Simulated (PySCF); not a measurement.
**One shape, several levels: C3H3N (E-propargylimine)**

Aim: a comparison of 6 runs (B2PLYP/def2-SVPD, BLYP/def2-SVPD, M06-L/def2-SVPD, PBE/def2-SVPD, TPSS/def2-SVPD, SCS-MP2/def2-SVPD) of C3H3N (E-propargylimine). The job is set up through a Python script.

The calculation is run with PySCF 2.14.0.

3 further runs of the same task are left out: 3 set aside as unsound or not needed.

**1. The structure to begin with**

The species is C3H3N (7 atoms), meant as a singlet with charge 0. As SMILES, `[H]/N=C/C#C`. The shape is that of a PBE0-D4/def2-TZVP optimisation.

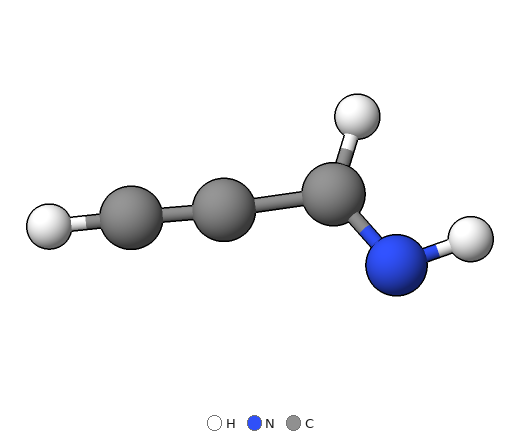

The structure, seen from a chosen angle (hydrogen white, nitrogen blue, carbon grey).

**2. A single-point energy at B2PLYP/def2-SVPD (run 1)**

input.py

```python
from pyscf import gto, dft, mp

mol = gto.M(
    atom='''
H    0.841710  -2.014980   1.203370
N    0.102900  -1.529480   0.695820
C    0.496610  -0.371020   0.360310
C   -0.343680   0.528040  -0.365300
C   -0.996310   1.332180  -0.974190
H    1.491240   0.025700   0.594490
H   -1.592480   2.029580  -1.514510
''',
    spin=0,
    charge=0,
    verbose=3,
    max_memory=1860,
    basis='def2-svpd',
)

calc0 = dft.RKS(mol, xc='0.53*HF + 0.47*B88, 0.73*LYP')
calc0.conv_tol = 1e-10
calc0.grids.level = 5
calc0.kernel()
if not calc0.converged:
    calc0 = calc0.newton().run(calc0.mo_coeff, calc0.mo_occ)

pt = mp.MP2(calc0, frozen=4).run()
e_final = calc0.e_tot + 0.27 * pt.e_corr
print('PT2 part  %.8f' % (0.27 * pt.e_corr))
print('E(%s) = %.9f' % ('B2PLYP', e_final))
```

Started as:

```bash
$ OMP_NUM_THREADS=1 python input.py
```

Log:

```text
converged SCF energy = -170.294620241862
E(RMP2) = -170.999883441853  E_corr = -0.705263199991497
E(SCS-RMP2) = -170.984886444686  E_corr = -0.690266202824318
PT2 part  -0.19042106
E(B2PLYP) = -170.485041306
```

Wall time 19 s (1 thread of Arm Neoverse V2, shared host); peak memory 0.52 GiB.

**3. A single-point energy at BLYP/def2-SVPD (run 2)**

input.py

```python
from pyscf import gto, dft

mol = gto.M(
    atom='''
H      1.590601    -3.807760     2.274040
N      0.194453    -2.890298     1.314909
C      0.938457    -0.701126     0.680887
C     -0.649461     0.997851    -0.690317
C     -1.882753     2.517455    -1.840952
H      2.818035     0.048566     1.123423
H     -3.009351     3.835350    -2.862009
''',
    basis='def2-svpd',
    max_memory=1860,
    spin=0,
    verbose=4,
    unit='bohr',
)

mf = dft.RKS(mol)
mf.xc = 'blyp'
mf.grids.level = 5
mf.conv_tol = 1e-10
mf.kernel()
if not mf.converged:
    mf = mf.newton().run(mf.mo_coeff, mf.mo_occ)

e_tot = mf.e_tot
print('E(%s) = %.9f' % ('BLYP', e_tot))
```

Started as:

```bash
$ OMP_NUM_THREADS=1 python input.py
```

Log:

```text
PySCF version 2.14.0

[... 79 lines left out ...]
converged SCF energy = -170.602027650842
E(BLYP) = -170.602027651
```

Wall time 17 s (1 thread of Arm Neoverse V2, shared host); peak memory 0.52 GiB.

Run 3 isn't shown in full; the table further down has it.

**4. A single-point energy at PBE/def2-SVPD (run 4)**

start.xyz

```xyz
7
C3H3N
H      0.841710    -2.014980     1.203370
N      0.102900    -1.529480     0.695820
C      0.496610    -0.371020     0.360310
C     -0.343680     0.528040    -0.365300
C     -0.996310     1.332180    -0.974190
H      1.491240     0.025700     0.594490
H     -1.592480     2.029580    -1.514510
```

calc.py

```python
# E-propargylimine
from pyscf import gto, dft

mol = gto.M(
    atom='start.xyz',
    verbose=3,
    spin=0,
    max_memory=1860,
    basis='def2-svpd',
)

ks = dft.RKS(mol, xc='pbe')
ks.conv_tol = 1e-10
ks.grids.level = 5
ks.kernel()
if not ks.converged:
    ks = ks.newton().run(ks.mo_coeff, ks.mo_occ)

e_tot = ks.e_tot
print('Final energy', e_tot)
```

Started as:

```bash
$ OMP_NUM_THREADS=1 python calc.py
```

Log:

```text
converged SCF energy = -170.443148443146
Final energy -170.44314844314556
```

It took 17 s on 1 thread of Arm Neoverse V2, shared host; peak memory 0.52 GiB.

Run 5 isn't shown in full; the table further down has it.

**5. A single-point energy at SCS-MP2/def2-SVPD (run 6)**

run.py

```python
# E-propargylimine
from pyscf import gto, scf, mp

system = gto.M(
    atom='''
H    0.841710  -2.014980   1.203370
N    0.102900  -1.529480   0.695820
C    0.496610  -0.371020   0.360310
C   -0.343680   0.528040  -0.365300
C   -0.996310   1.332180  -0.974190
H    1.491240   0.025700   0.594490
H   -1.592480   2.029580  -1.514510
''',
    max_memory=1860,
    basis='def2-svpd',
    verbose=3,
)

myscf = scf.RHF(system)
myscf.conv_tol = 1e-10
myscf.kernel()
if not myscf.converged:
    myscf = myscf.newton().run(myscf.mo_coeff, myscf.mo_occ)

pt = mp.MP2(myscf, frozen=4).run()
energy = myscf.e_tot + 1.2 * pt.e_corr_os + pt.e_corr_ss / 3
print(f'total energy: {energy:.8f} hartree')
```

Started as:

```bash
$ OMP_NUM_THREADS=1 python run.py
```

Log:

```text
converged SCF energy = -169.582945585471
E(RMP2) = -170.147190257901  E_corr = -0.564244672430284
E(SCS-RMP2) = -170.136019044401  E_corr = -0.553073458929826
total energy: -170.13601904 hartree
```

It took 2.4 s on 1 thread of Arm Neoverse V2, shared host; peak memory 0.27 GiB.

**6. Overview of the runs**

```csv
run,level,frozen core orbitals,integration grid,energy (Eh),dipole moment (D) of the reference,HOMO energy (eV),LUMO energy (eV),wall time
1,B2PLYP/def2-SVPD,4,5,-170.485041,2.03,-9.07,-0.08,19 s
2,BLYP/def2-SVPD,–,5,-170.602028,1.90,-6.46,-2.42,17 s
3,M06-L/def2-SVPD,–,5,-170.631586,1.89,-6.91,-2.31,38 s
4,PBE/def2-SVPD,–,5,-170.443148,1.88,-6.55,-2.56,17 s
5,TPSS/def2-SVPD,–,5,-170.688035,1.89,-6.68,-2.36,40 s
6,SCS-MP2/def2-SVPD,4,–,-170.136019,2.13,-10.66,2.36,2.4 s
```

**7. Summary of results**

| quantity | value |
| --- | --- |
| run 6: total energy | -170.13602 Eh |
| run 6: dipole moment (Hartree–Fock density) | 2.13 D |
| run 6: HOMO energy (Hartree–Fock orbitals) | -10.66 eV |
| run 6: LUMO energy (Hartree–Fock orbitals) | 2.36 eV |
| run 6: HOMO–LUMO gap (Hartree–Fock orbitals) | 13.03 eV |
| run 6: correlation energy (4 core orbitals frozen) | -553.1 mEh |

Over runs 1, 2, 3, 4, 5 the dipole moment (its size) runs from 1.88 D (PBE/def2-SVPD) to 2.03 D (B2PLYP/def2-SVPD). A double hybrid's value is that of its SCF part. Over runs 1, 2, 3, 4, 5 the HOMO–LUMO gap runs from 3.99 eV (PBE/def2-SVPD) to 8.99 eV (B2PLYP/def2-SVPD). Totals of different functionals can't be ranked against each other. All runs together took 2.2 min, the longest 40 s.
